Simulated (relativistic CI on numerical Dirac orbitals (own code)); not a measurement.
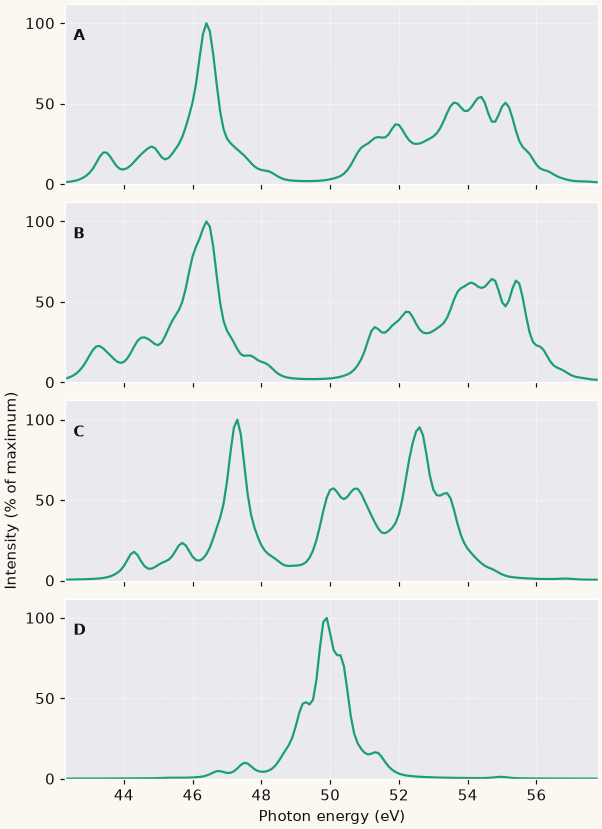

N₆,₇ X-ray absorption of Re⁶⁺, [Xe] 4f¹⁴ 5d, in 4 environments. Multiplet model: relativistic Dirac–Coulomb–Breit theory, one configuration a step, Slater integrals scaled by 0.8, 300 K, Voigt broadening (Lorentzian 0.3 eV, Gaussian 0.3 eV full widths), computed with a radial Dirac CI code.

(1) a field of D4h symmetry with 10Dq = 68,450, Ds = 2,800, Dt = 190 cm⁻¹
(2) a field of Oh symmetry with 10Dq = 42,300 cm⁻¹
(3) a field of D4h symmetry with 10Dq = 66,750, Ds = 2,380, Dt = 540 cm⁻¹
(4) no crystal field (free ion)

**Match the spectra to the environments.**

A is (3), maxima at 43.4 eV (20), 44.8 eV (23), 46.4 eV (100), 51.9 eV (37), 53.6 eV (51), 54.4 eV (54) and 55.1 eV (51); B is (1), maxima at 43.3 eV (23), 44.6 eV (28), 46.4 eV (100), 51.3 eV (34), 52.2 eV (44), 54.1 eV (62), 54.7 eV (64) and 55.4 eV (63); C is (2), maxima at 44.3 eV (18), 45.7 eV (23), 47.3 eV (100), 50.1 eV (57), 50.7 eV (57), 52.6 eV (95) and 53.4 eV (54); D is (4), maxima at 47.5 eV (10), 49.3 eV (48), 49.9 eV (100) and 51.3 eV (17) (heights in % of each maximum). The ground-state spin is S = 0.50 in all.

Limits of the model: free-ion energies, so absolute edge positions are off by a few eV from solids.
